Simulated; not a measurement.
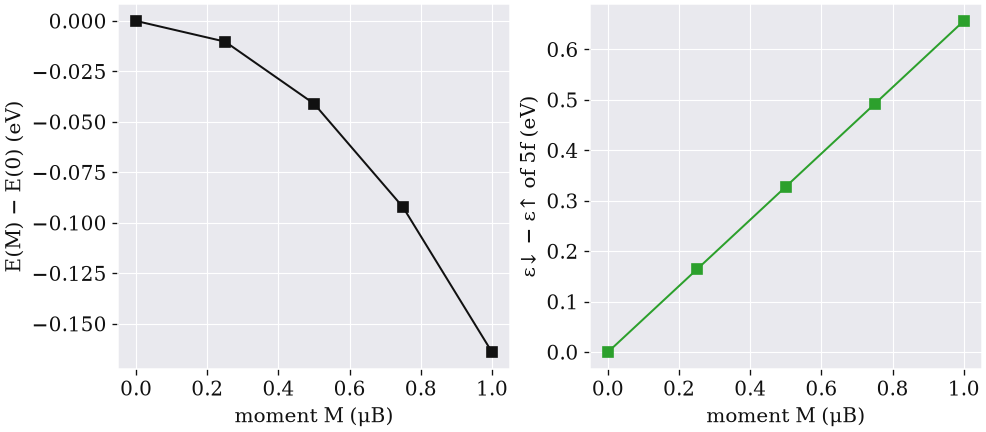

For Th³⁺ in [Rn] 5f1, the spin moment of the 5f shell is fixed at a series of values. The calculation used the in-house radial solver at this level: non-relativistic Kohn-Sham, TPSS, spin-polarised, spherical densities, point nucleus. The plot shows the energy and the exchange splitting.

Q: Describe both curves.

A: The energy falls with the moment, to −0.164 eV at M = 1 μB, the largest moment run; with one electron or hole in the shell the exact energy would hardly depend on M, so most of the fall is the functional's fractional-spin error. A fit E = −I M²/4 gives an exchange integral I of about 0.66 eV, and the exchange splitting grows nearly in proportion to M, to 0.656 eV (0.66 eV per μB).

Run times: 5 timed runs behind this took 0.31 to 0.32 s of wall time each (median 0.31 s), on one thread (processor not recorded).
